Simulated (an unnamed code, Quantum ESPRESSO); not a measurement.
System: KSrCl3, space group Pm-3m.

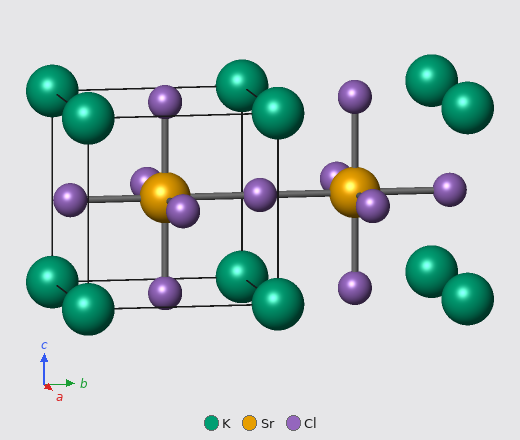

The structure (potassium teal, strontium orange, chlorine purple). 1×2×1 cells are drawn. Some periodic images of atoms are drawn too.

Symmetry: Pm-3m, No. 221, cubic system. The conventional cell has a = 5.484 Å, b = 5.484 Å, c = 5.484 Å, α = 90.00°, β = 90.00°, γ = 90.00°. Nearest to K lie 12 Cl at 3.88 Å. Nearest to Sr lie 6 Cl at 2.74 Å. Nearest to Cl lie 2 Sr at 2.74 Å and 4 K at 3.88 Å. Farther neighbours and most contacts between anions are not listed.

```xyz
5
Lattice="5.4844 0.0000 0.0000 0.0000 5.4844 0.0000 0.0000 0.0000 5.4844" Properties=species:S:1:pos:R:3 pbc="T T T"
K     0.0000    0.0000    0.0000
Sr    2.7422    2.7422    2.7422
Cl    2.7422    2.7422    0.0000
Cl    2.7422    0.0000    2.7422
Cl    0.0000    2.7422    2.7422
```

Level of theory: DFT LDA, scalar-relativistic, plane waves, PseudoDojo norm-conserving pseudopotentials, in the unnamed code. Run with cutoff 870.764 eV, 4×4×4 k-mesh, fixed occupations.

The structure was built from a prototype and need not be the compound's stable phase.

Q: Give the Born charge (rows field, columns displacement) at this level of theory.

Neutrality makes the Born charges add up to zero. The most electronegative element, Cl, alone carries negative charge. Symmetry leaves 3 kinds of site among the 5 atoms, and equivalent atoms share their principal values. Mean Born charge (rows field, columns displacement): K1 1.28, Sr2 2.38, Cl3 -1.22 e.

Born charge (rows field, columns displacement) (e), principal values of the symmetric part by kind of site:

```
atom  atoms with these values    low  middle   high   mean
  K1                        1   1.28    1.28   1.28   1.28
 Sr2                        1   2.38    2.38   2.38   2.38
 Cl3                        3  -1.93   -0.87  -0.87  -1.22
```

In full for Sr2:

```
2.38 0.00 0.00
0.00 2.38 0.00
0.00 0.00 2.38
```

Run time: 4.2 min on 4 threads of Arm Neoverse V1, shared host (unnamed code, DFPT phonons and Raman tensors, LDA, KSrCl3, 5 atoms, k-mesh 4×4×4, cutoff 870.8 eV).

[Host names and launcher messages were left out of these logs when they were recorded.]

[Logs are printed without paths, hosts, clocks, repeated set-up lines and the standing remarks that a program may print on its own settings, such as how far it seeks lower states.]

[Hosts, paths, dates, database ids (printed as entryN), source tags and the programs' standing remarks are cut or masked in the printed files.]

[This study's Quantum ESPRESSO runs used a patched development version (8.0dev).]
